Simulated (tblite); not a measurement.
# Geometry relaxation, with input and output: C3H12OSSi2 (part 1 of 2)

The run: geometry relaxation of C3H12OSSi2, SMILES CCO[SiH2][SiH2]SC. Method and program: GFN2-xTB geometry optimisation, gas phase (tblite 0.8.0).

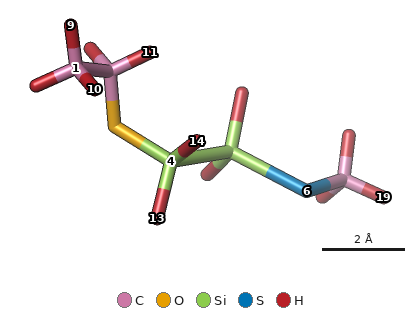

The structure as given in the input (stick view, seen at a tilt; atoms are numbered from 1 in the order of the input).

**The input**
```
{"job": {"xc": "GFN2-xTB", "basis": "xTB", "kind": "relax"}, "charge": 0, "multiplicity": 1}
C     -3.835700    -0.367500    -0.077100
C     -2.563000     0.364100     0.274000
O     -1.697400     0.426400    -0.852700
Si    -0.368300    -0.553200    -0.970300
Si     1.496400     0.435600    -0.005700
S      3.200200    -0.877800    -0.007500
C      4.500600     0.142100     0.734000
H     -4.327900     0.124100    -0.923400
H     -4.530700    -0.374700     0.772400
H     -3.644800    -1.400500    -0.365700
H     -2.079200    -0.116400     1.146700
H     -2.800500     1.385600     0.576700
H     -0.128500    -0.861100    -2.386500
H     -0.681000    -1.840900    -0.274500
H      1.225200     0.818900     1.404800
H      1.890100     1.674200    -0.729300
H      4.688200     1.034400     0.136600
H      4.221600     0.434000     1.752200
H      5.424800    -0.438000     0.797100
```

The first line tells a small driver script what to run in tblite; the rest is the geometry in Å.

Run on 1 CPU thread, shared host.

Launch command:
```bash
OMP_NUM_THREADS=1 python <driver script> task.json out
```

**Log**
```
step      E/eV     max force
  0    -635.92783    0.985
  1    -635.96883    0.732
  2    -636.00464    0.323
  3    -636.01945    0.291
  4    -636.03525    0.360
  5    -636.04802    0.352
  6    -636.06322    0.276
  7    -636.07593    0.397
  8    -636.08609    0.332
  9    -636.09150    0.165
 10    -636.09457    0.148
 11    -636.09739    0.123
 12    -636.10006    0.164
 13    -636.10299    0.142
 14    -636.10598    0.103
 15    -636.10839    0.103
 16    -636.11022    0.105
 17    -636.11192    0.107
 18    -636.11360    0.090
 19    -636.11510    0.084
 20    -636.11614    0.067
 21    -636.11684    0.055
 22    -636.11748    0.057
 23    -636.11814    0.063
 24    -636.11871    0.050
 25    -636.11913    0.054
 26    -636.11947    0.048
 27    -636.11980    0.051
 28    -636.12009    0.047
 29    -636.12029    0.033
 30    -636.12029    0.033
 31    -636.12036    0.026
 32    -636.12057    0.032
 33    -636.12065    0.033
 34    -636.12088    0.032
 35    -636.12103    0.036
 36    -636.12123    0.036
 37    -636.12144    0.052
 38    -636.12166    0.046
 39    -636.12184    0.033
 40    -636.12203    0.036
 41    -636.12226    0.046
 42    -636.12257    0.059
 43    -636.12287    0.045
 44    -636.12311    0.039
 45    -636.12332    0.037
 46    -636.12355    0.053
 47    -636.12379    0.045
 48    -636.12399    0.032
 49    -636.12414    0.032
 50    -636.12432    0.042
 51    -636.12456    0.055
 52    -636.12483    0.047
 53    -636.12505    0.028
 54    -636.12523    0.029
 55    -636.12540    0.041
 56    -636.12560    0.042
 57    -636.12580    0.037
 58    -636.12597    0.037
 59    -636.12615    0.044
 60    -636.12636    0.058
 61    -636.12661    0.049
 62    -636.12685    0.037
 63    -636.12702    0.032
 64    -636.12719    0.030
 65    -636.12734    0.033
 66    -636.12745    0.024
 67    -636.12752    0.019
 68    -636.12759    0.025
 69    -636.12768    0.036
 70    -636.12779    0.040
 71    -636.12794    0.040
 72    -636.12812    0.036
 73    -636.12835    0.036
 74    -636.12858    0.045
 75    -636.12888    0.043
 76    -636.12919    0.048
 77    -636.12948    0.042
 78    -636.12977    0.056
 79    -636.13015    0.056
 80    -636.13068    0.067
 81    -636.13145    0.082
 82    -636.13243    0.104
 83    -636.13337    0.103
 84    -636.13404    0.125
 85    -636.13524    0.079
 86    -636.13631    0.062
 87    -636.13777    0.067
 88    -636.13873    0.104
 89    -636.13961    0.076
 90    -636.14044    0.082
 91    -636.14138    0.095
 92    -636.14201    0.083
 93    -636.14264    0.056
 94    -636.14297    0.053
 95    -636.14346    0.065
 96    -636.14391    0.077
 97    -636.14433    0.059
 98    -636.14462    0.033
 99    -636.14479    0.033
100    -636.14497    0.037
101    -636.14529    0.047
102    -636.14563    0.050
103    -636.14612    0.054
104    -636.14671    0.076
105    -636.14728    0.065
106    -636.14751    0.092
107    -636.14799    0.056
108    -636.14832    0.050
109    -636.14896    0.038
110    -636.14923    0.032
111    -636.14945    0.027
112    -636.14959    0.026
113    -636.14980    0.038
114    -636.15006    0.039
115    -636.15031    0.038
116    -636.15052    0.036
117    -636.15069    0.028
118    -636.15084    0.035
119    -636.15099    0.038
120    -636.15117    0.037
121    -636.15146    0.028
122    -636.15165    0.040
123    -636.15204    0.046
124    -636.15245    0.040
125    -636.15300    0.057
126    -636.15375    0.090
127    -636.15424    0.112
128    -636.15535    0.061
129    -636.15609    0.044
130    -636.15654    0.041
131    -636.15712    0.048
132    -636.15777    0.061
133    -636.15871    0.078
134    -636.15981    0.070
135    -636.16077    0.069
136    -636.16138    0.098
137    -636.16228    0.078
138    -636.16323    0.065
139    -636.16406    0.075
140    -636.16498    0.052
141    -636.16567    0.058
142    -636.16626    0.060
143    -636.16690    0.059
144    -636.16770    0.068
145    -636.16843    0.076
146    -636.16912    0.060
147    -636.16965    0.053
148    -636.17023    0.052
149    -636.17073    0.058
150    -636.17137    0.054
151    -636.17194    0.047
152    -636.17252    0.054
153    -636.17302    0.054
154    -636.17342    0.046
155    -636.17378    0.048
156    -636.17412    0.053
157    -636.17447    0.045
158    -636.17481    0.050
159    -636.17515    0.045
160    -636.17548    0.055
161    -636.17583    0.050
162    -636.17618    0.044
163    -636.17648    0.036
164    -636.17679    0.051
165    -636.17719    0.061
166    -636.17754    0.048
167    -636.17776    0.042
168    -636.17794    0.031
169    -636.17808    0.025
170    -636.17829    0.025
171    -636.17837    0.019
172    -636.17843    0.016
173    -636.17846    0.013
174    -636.17849    0.012
175    -636.17853    0.012
176    -636.17856    0.013
177    -636.17859    0.014
178    -636.17863    0.019
179    -636.17869    0.026
180    -636.17876    0.027
181    -636.17884    0.023
182    -636.17892    0.020
183    -636.17900    0.020
184    -636.17908    0.019
185    -636.17916    0.020
186    -636.17924    0.020
187    -636.17932    0.023
188    -636.17939    0.028
189    -636.17947    0.024
190    -636.17953    0.022
191    -636.17958    0.016
192    -636.17963    0.016
193    -636.17968    0.023
194    -636.17973    0.021
195    -636.17977    0.016
196    -636.17980    0.012
197    -636.17983    0.011
198    -636.17988    0.016
199    -636.17992    0.017
200    -636.17997    0.017
201    -636.18002    0.016
202    -636.18007    0.017
203    -636.18013    0.020
204    -636.18019    0.021
205    -636.18025    0.024
206    -636.18030    0.027
207    -636.18036    0.024
208    -636.18042    0.019
209    -636.18048    0.019
210    -636.18053    0.019
211    -636.18057    0.023
212    -636.18061    0.016
213    -636.18064    0.014
214    -636.18066    0.010
215    -636.18068    0.010
216    -636.18069    0.015
217    -636.18072    0.018
218    -636.18075    0.014
219    -636.18077    0.009
220    -636.18079    0.012
221    -636.18080    0.014
222    -636.18083    0.019
223    -636.18086    0.018
224    -636.18089    0.014
225    -636.18091    0.010
226    -636.18093    0.013
227    -636.18095    0.015
228    -636.18098    0.013
229    -636.18100    0.010
230    -636.18101    0.008
231    -636.18102    0.009
232    -636.18103    0.009
233    -636.18105    0.011
234    -636.18107    0.011
235    -636.18108    0.007
236    -636.18109    0.008
237    -636.18110    0.010
238    -636.18112    0.010
239    -636.18114    0.011
240    -636.18117    0.016
241    -636.18120    0.019
242    -636.18125    0.021
243    -636.18131    0.024
244    -636.18138    0.019
245    -636.18145    0.018
246    -636.18151    0.018
247    -636.18157    0.018
248    -636.18163    0.021
249    -636.18168    0.023
250    -636.18173    0.023
251    -636.18177    0.024
252    -636.18182    0.017
253    -636.18188    0.020
254    -636.18192    0.021
255    -636.18197    0.014
256    -636.18201    0.012
257    -636.18203    0.012
258    -636.18205    0.012
259    -636.18207    0.008
260    -636.18208    0.007
261    -636.18209    0.009
262    -636.18210    0.010
263    -636.18211    0.007
264    -636.18212    0.007
265    -636.18213    0.007
266    -636.18213    0.009
267    -636.18214    0.009
268    -636.18215    0.004
269    -636.18215    0.003
```

**Trajectory as extended XYZ (Å, eV, eV/Å), 12 frames, from step=0 to step=269**
```
19
Properties=species:S:1:pos:R:3:forces:R:3 step=0 energy=-635.92783
C    -3.8357   -0.3675   -0.0771   -0.6830  -0.1550  -0.1290
C    -2.5630    0.3641    0.2740    0.3310   0.0050   0.0140
O    -1.6974    0.4264   -0.8527    0.5070  -0.6050   0.5890
Si   -0.3683   -0.5532   -0.9703   -0.0070  -0.2400   0.1370
Si    1.4964    0.4356   -0.0057   -0.5620   0.3750  -0.0430
S     3.2002   -0.8778   -0.0075   -0.0270  -0.0910  -0.0670
C     4.5006    0.1421    0.7340    0.3190   0.3430   0.4400
H    -4.3279    0.1241   -0.9234    0.1160  -0.0730   0.1890
H    -4.5307   -0.3747    0.7724    0.2440   0.0650  -0.2020
H    -3.6448   -1.4005   -0.3657    0.1490   0.0770   0.0420
H    -2.0792   -0.1164    1.1467   -0.0190   0.0660  -0.4090
H    -2.8005    1.3856    0.5767    0.0460   0.1930  -0.1330
H    -0.1285   -0.8611   -2.3865   -0.3390   0.1750   0.1190
H    -0.6810   -1.8409   -0.2745    0.0240   0.3180  -0.2220
H     1.2252    0.8189    1.4048    0.2860   0.0160  -0.1950
H     1.8901    1.6742   -0.7293    0.0980  -0.2400   0.2920
H     4.6882    1.0344    0.1366   -0.1290  -0.1210   0.0010
H     4.2216    0.4340    1.7522   -0.0610  -0.0550  -0.2650
H     5.4248   -0.4380    0.7971   -0.2920  -0.0540  -0.1580
19
Properties=species:S:1:pos:R:3:forces:R:3 step=24 energy=-636.11871
C    -3.8270   -0.3578   -0.0928   -0.0010   0.0140  -0.0090
C    -2.5508    0.3760    0.2930    0.0230  -0.0020   0.0090
O    -1.6121    0.3096   -0.7415   -0.0050   0.0050  -0.0200
Si   -0.3135   -0.6437   -0.9351    0.0040   0.0110   0.0240
Si    1.4721    0.4483    0.0212   -0.0230   0.0390   0.0020
S     3.1530   -0.8934   -0.0307    0.0330  -0.0020   0.0070
C     4.4301    0.1564    0.7228    0.0130   0.0130   0.0090
H    -4.2838    0.1274   -0.9509    0.0020  -0.0340  -0.0350
H    -4.5341   -0.3531    0.7326    0.0350   0.0040   0.0070
H    -3.5866   -1.3847   -0.3582   -0.0250   0.0110   0.0130
H    -2.1311   -0.0568    1.2070   -0.0180  -0.0010   0.0470
H    -2.7614    1.4357    0.4769   -0.0020   0.0020   0.0000
H    -0.2984   -0.7677   -2.3896    0.0230   0.0170  -0.0030
H    -0.5311   -1.9745   -0.3454   -0.0150  -0.0010  -0.0060
H     1.3652    0.8661    1.4343    0.0040  -0.0360  -0.0330
H     1.9471    1.6745   -0.6424   -0.0010  -0.0360   0.0110
H     4.5871    1.0377    0.1084   -0.0160  -0.0060   0.0040
H     4.1248    0.4417    1.7250   -0.0120   0.0000  -0.0190
H     5.3407   -0.4325    0.7669   -0.0170   0.0010  -0.0100
19
Properties=species:S:1:pos:R:3:forces:R:3 step=48 energy=-636.12399
C    -3.8201   -0.3621   -0.0862   -0.0030   0.0000  -0.0120
C    -2.5505    0.3876    0.2940   -0.0160   0.0000  -0.0040
O    -1.6069    0.3245   -0.7367   -0.0050  -0.0070   0.0180
Si   -0.3209   -0.6437   -0.9405   -0.0070   0.0020   0.0100
Si    1.4776    0.4080    0.0324    0.0150  -0.0060  -0.0020
S     3.1792   -0.9098   -0.0417   -0.0160   0.0080   0.0070
C     4.4257    0.1719    0.7165    0.0080  -0.0040  -0.0020
H    -4.2460    0.0636   -0.9906    0.0050   0.0120  -0.0070
H    -4.5489   -0.2943    0.7173    0.0160  -0.0030  -0.0070
H    -3.5897   -1.4075   -0.2766    0.0130   0.0020   0.0230
H    -2.1377   -0.0309    1.2197    0.0100   0.0250  -0.0170
H    -2.7741    1.4474    0.4627   -0.0010  -0.0060   0.0040
H    -0.2753   -0.7174   -2.3980   -0.0090  -0.0020   0.0030
H    -0.5858   -1.9803   -0.3860    0.0230  -0.0110  -0.0110
H     1.3844    0.8036    1.4502   -0.0130  -0.0160   0.0070
H     1.9581    1.6372   -0.6175   -0.0120   0.0130  -0.0020
H     4.5655    1.0560    0.1024   -0.0180   0.0010  -0.0040
H     4.1071    0.4509    1.7159   -0.0030  -0.0010  -0.0060
H     5.3485   -0.3956    0.7644    0.0120  -0.0070   0.0050
19
Properties=species:S:1:pos:R:3:forces:R:3 step=73 energy=-636.12835
C    -3.7868   -0.3715   -0.0657    0.0070  -0.0030   0.0030
C    -2.5438    0.4322    0.2847    0.0060   0.0080  -0.0040
O    -1.5906    0.3330   -0.7320   -0.0030   0.0050  -0.0020
Si   -0.3271   -0.6562   -0.9626   -0.0040   0.0120   0.0130
Si    1.4593    0.3567    0.0708    0.0210  -0.0280  -0.0090
S     3.1878   -0.9228   -0.0535   -0.0300   0.0120   0.0000
C     4.4165    0.1837    0.6966    0.0010   0.0000   0.0030
H    -4.1616   -0.0521   -1.0338   -0.0320   0.0010  -0.0110
H    -4.5555   -0.2211    0.6863   -0.0130  -0.0050   0.0110
H    -3.5399   -1.4276   -0.1228    0.0030  -0.0360  -0.0020
H    -2.1293    0.0870    1.2393    0.0190   0.0090  -0.0130
H    -2.8003    1.4930    0.3840    0.0160   0.0130  -0.0070
H    -0.2859   -0.6675   -2.4223    0.0100   0.0010   0.0040
H    -0.5965   -2.0199   -0.4793    0.0030   0.0180   0.0060
H     1.3385    0.6729    1.5072    0.0030  -0.0020  -0.0080
H     1.9260    1.6244   -0.5135   -0.0180   0.0030   0.0140
H     4.5240    1.0753    0.0870   -0.0040  -0.0010  -0.0090
H     4.1009    0.4493    1.7003    0.0040  -0.0040   0.0100
H     5.3544   -0.3596    0.7311    0.0090  -0.0040   0.0020
```

The GFN2-xTB geometry optimisation behind this (19 atoms in its input) took 2.4 s of wall time on one thread of Arm Neoverse V1. The machine was shared with other jobs, which can slow a run.
